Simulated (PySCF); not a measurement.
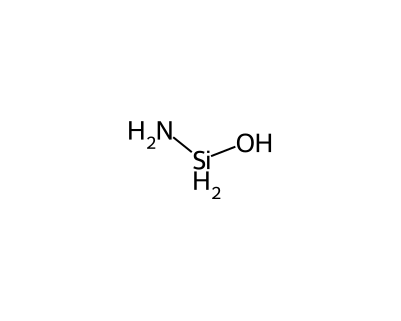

Simulated data, not a measurement (program: PySCF).

Skeletal drawing of a molecule.

Question: Give its SMILES.

Answer: N[SiH2]O

Question: What is the molecular formula?

Answer: H5NOSi.

Question: An optimisation with PBE0-D3(BJ)/def2-SVP gave a structure of which point group?

Answer: C1.

Timing: the PBE0-D3(BJ)/def2-SVP geometry optimisation behind this (8 atoms in its input) took 14 s (wall time) on one thread of Arm Neoverse V1, with a peak memory of 0.31 GiB. The host was shared with other jobs, which can slow a run.
